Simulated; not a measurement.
# H$_{4}$N$_{2}$O$_{2}$W: what the fields show

```json
{"atom": "W", "x (Å)": "-0.1109", "y (Å)": "-0.0203", "z (Å)": "-0.0711"}
{"atom": "N", "x (Å)": "-0.0996", "y (Å)": "0.2905", "z (Å)": "1.6700"}
{"atom": "H", "x (Å)": "0.3122", "y (Å)": "0.4638", "z (Å)": "2.5902"}
{"atom": "N", "x (Å)": "1.5181", "y (Å)": "-0.0313", "z (Å)": "-0.7599"}
{"atom": "H", "x (Å)": "2.5372", "y (Å)": "0.0573", "z (Å)": "-0.7623"}
{"atom": "O", "x (Å)": "-1.0779", "y (Å)": "1.3971", "z (Å)": "-0.9388"}
{"atom": "H", "x (Å)": "-1.6708", "y (Å)": "1.9672", "z (Å)": "-0.4167"}
{"atom": "O", "x (Å)": "-0.8942", "y (Å)": "-1.7577", "z (Å)": "-0.3262"}
{"atom": "H", "x (Å)": "-0.5142", "y (Å)": "-2.3666", "z (Å)": "-0.9851"}
```

Geometry: PBE-D4/def2-SVP; core potentials replace the inner electrons of W.

Method: RKS PBE0-D4/def2-TZVP.

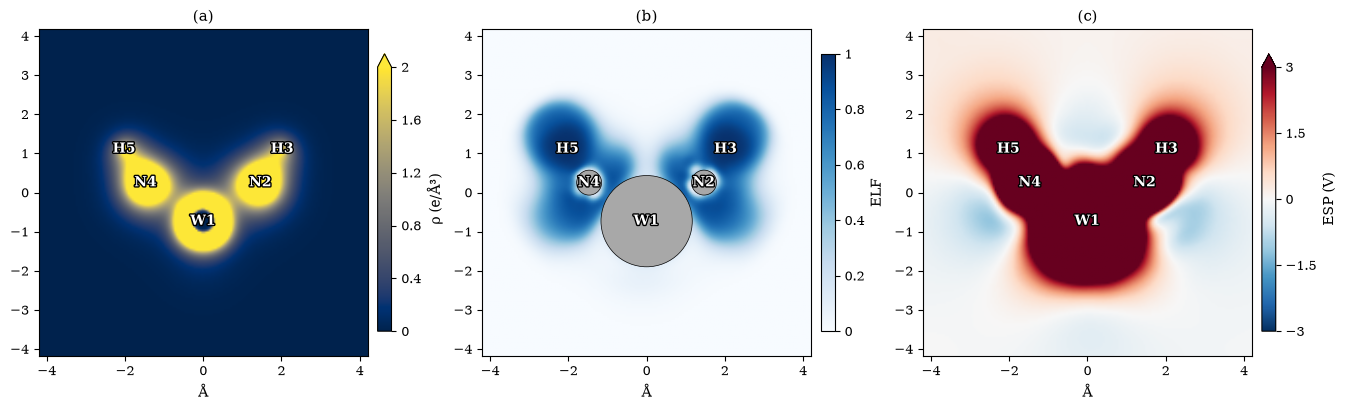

Figure 1. (a) electron density; (b) ELF; (c) electrostatic potential on the plane of atoms W1, N4 and H5. Grey discs cover the atomic cores in the ELF map.

Question: Describe what can be read from this map.

Answer: The plane passes through W, N and H nuclei.
W–N (1.77 Å): ρ is about 1.6 e/Å³ halfway; the ELF peaks at about 0.75 in the valence shell of N, 0.6 Å from its nucleus, and drops to about 0.30 between the two atoms.
N–H (1.02 Å): ρ at the midpoint is about 2.8 e/Å³; the ELF climbs to about 1 towards the hydrogen, as it does in any bond to H; a covalent bond by its length.
In this plane, outside the dense part of the molecule, the potential is most negative (−1.2 V) near N2 and N4.

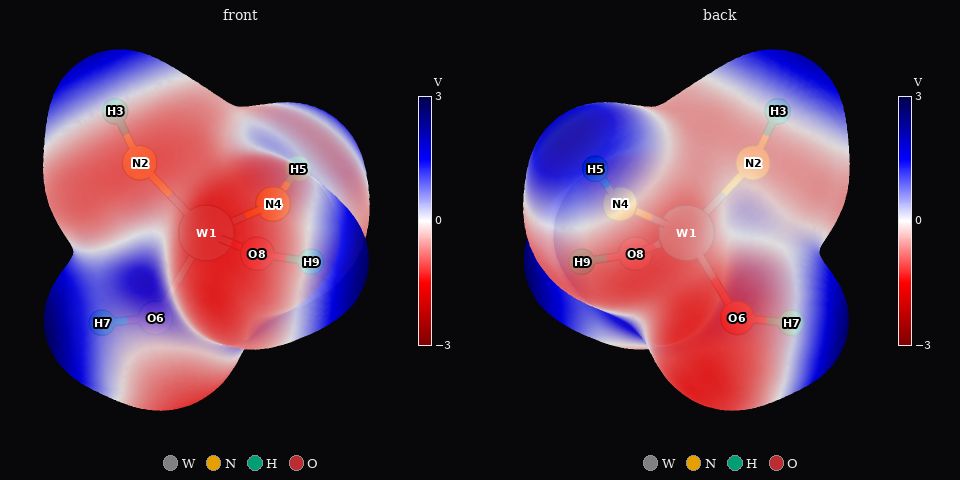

Figure 2. The molecular electrostatic potential painted on the density surface at 0.002 e/bohr³, seen from the front and from behind; red is negative and blue positive.

Question: Describe the electrostatic potential map.

Answer: The most negative region (about −1.4 V, or −32 kcal/mol for a unit charge) lies over O6 and O8, the most positive (about +2.7 V, or +62 kcal/mol for a unit charge) over H7 and H9.

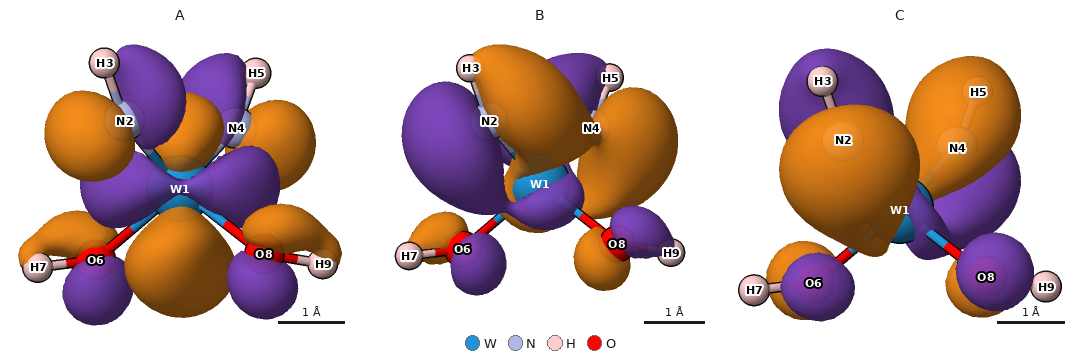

Figure 3. Three frontier orbitals at ±0.1 Å⁻³ᐟ² (orange and purple are the two phases), in no order.

Question: Order the three orbitals by energy and name them.

Answer: B is the HOMO−1 (−7.88 eV). It lies mainly on N2 (about 35 %), N4 (about 35 %) and W1 (about 20 %). C is the HOMO (−7.58 eV). By Hirshfeld shares it lies mainly on N2 (about 35 %), N4 (about 35 %) and W1 (about 15 %). A is the LUMO (−0.82 eV). By Hirshfeld shares it lies mainly on W1 (about 60 %), N2 (about 10 %), N4 (about 10 %), O6 (about 5 %) and O8 (about 5 %).

Question: What is the HOMO–LUMO gap?

Answer: 6.76 eV between the orbital energies.

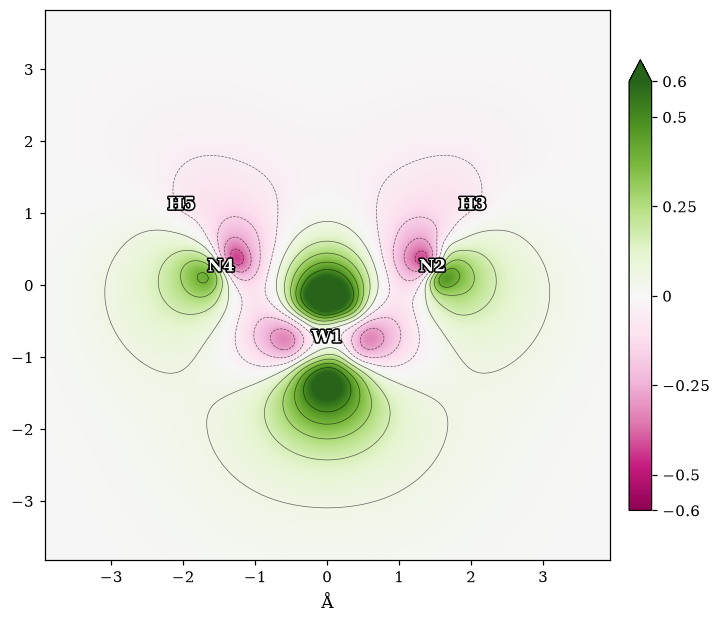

Figure 4. The LUMO on the plane of atoms N2, W1 and N4 (values in Å⁻³ᐟ²; the overall sign is arbitrary).

Question: Describe this orbital and give its energy.

Answer: Its weight (Hirshfeld) is mainly on W1 (about 60 %), N2 (about 10 %), N4 (about 10 %), O6 (about 5 %) and O8 (about 5 %). Its energy is −0.82 eV.

Run time: the PBE0-D4/def2-TZVP single point behind this (9 atoms in its input) took 2.1 s of wall time on 4 threads of Arm Neoverse V1. Launch command: `dft run in.yaml --threads 4 --pin off --events-out ev --progress --plain --max-ram 3916MiB`. The host was shared, and the program was a development build.
